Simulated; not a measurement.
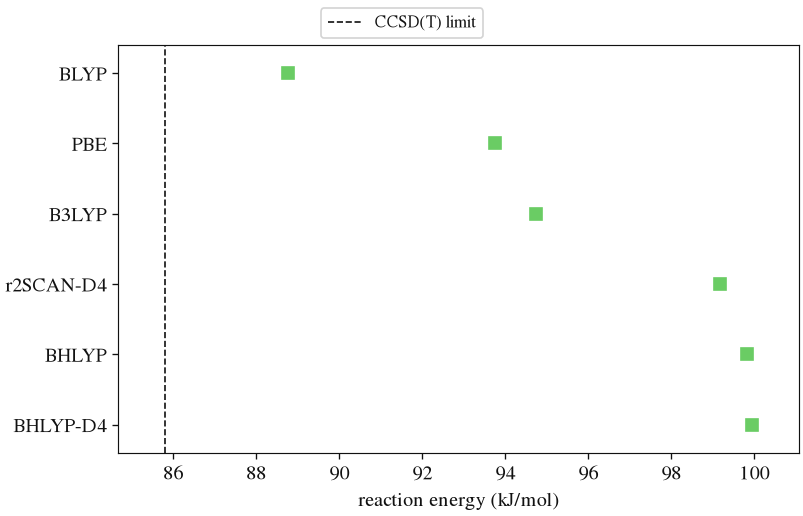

Electronic reaction energy of BN₂H₄Cl (NB(N)Cl) + C₂H₈InNO (C[N](C)[InH][OH]) → BNH₃Cl (NBCl) + C₂H₉InN₂O (C[N](C)[In]([NH2])[OH]) (SMILES in brackets) at several levels (functionals in def2-TZVPP unless a basis is named), isolated molecules at PBE0-D4 triple-zeta geometries, minima by their frequencies, no zero-point or thermal terms. The line is frozen-core CCSD(T) at the basis limit (MP2 extrapolated from triple and quadruple zeta, plus CCSD(T) less MP2 in a smaller set). No dispersion term is added to BLYP, PBE, B3LYP and BHLYP. Core potentials past Kr.

What range do the values span, the line included?

Answer. From 85.8 kJ/mol (CCSD(T) limit) to 99.9 kJ/mol (BHLYP-D4).

What do zero-point energy and temperature add?

Answer. Zero-point change 1.8 kJ/mol; at 298.15 K and 1 bar the CCSD(T) limit plus thermal terms gives an enthalpy of reaction of 89.3 and a free energy of 82.4 kJ/mol (harmonic PBE0-D4 modes, ideal gas).

Known limits of this run: outer-core shells are correlated without core-valence functions, which makes the correlated values less sure; spin-orbit coupling is left out, and with In it can shift these values; one conformer of each flexible molecule.
